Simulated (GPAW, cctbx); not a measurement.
# CuPd: does the functional change the density? PBE, LDA, revPBE and r²SCAN

CuPd, cubic, space group Pm3̄m (No. 221), a = 3.018 Å. The same cell was run with PBE, LDA, revPBE and r²SCAN in GPAW, and the bars show how far three structure factors of the conventional cell lie from those by PBE. The cell and the atoms were relaxed with PBE first. Core electrons are frozen as in free atoms, for r²SCAN as in those by PBE.

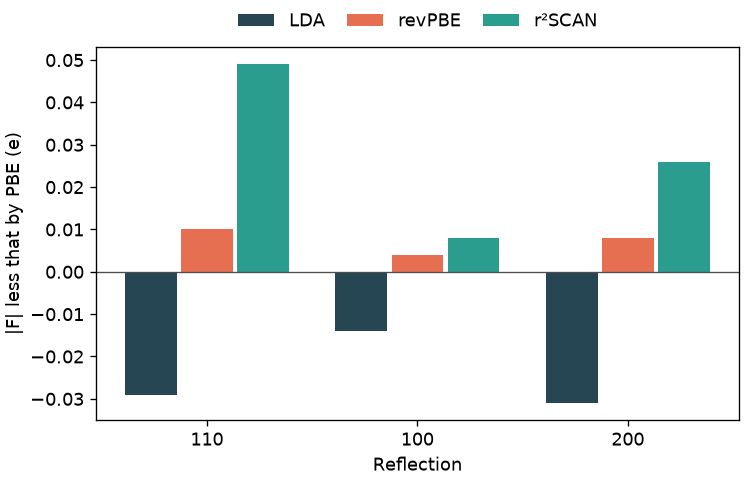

```
functional  F(110) (e)  F(100) (e)  F(200) (e)
       PBE      56.885      14.484      48.545
       LDA      56.856      14.470      48.514
    revPBE      56.895      14.488      48.553
    r²SCAN      56.934      14.492      48.571
```

The largest difference is 0.049 e, by r²SCAN on 110. For comparison, bonding itself changes |F| of 110 by −0.387 e with PBE, so the choice of functional is a small correction to it. The structure is taken as given: this run doesn't tell whether it is the form that the compound takes at room conditions.

Unless a measurement is named, the values are calculated.

Wall times of the underlying runs (CuPd), on shared hosts:

| program | run | level | atoms | k-mesh | cutoff | hardware | runs | wall time |
| --- | --- | --- | --- | --- | --- | --- | --- | --- |
| GPAW | SCF and density | PBE | 2 | 8×8×8 | 450 eV | 4 MPI ranks of Arm Neoverse V2 | 1 | 5.2 s |
| GPAW | SCF and density | LDA | 2 | 8×8×8 | 450 eV | 4 MPI ranks of Arm Neoverse V2 | 1 | 5.3 s |
| cctbx | structure factors | – | – | – | – | 1 thread of Arm Neoverse V2 | 3 | 0.23 to 0.24 s each |
| GPAW | SCF and density | revPBE | 2 | 8×8×8 | 450 eV | 4 MPI ranks of Arm Neoverse V2 | 1 | 5.2 s |
| GPAW | SCF and density | r2SCAN | 2 | 8×8×8 | 450 eV | 4 MPI ranks of Arm Neoverse V2 | 1 | 9 s |

Each time is that of one step. Some steps read the files of earlier runs, which need not all be listed here.
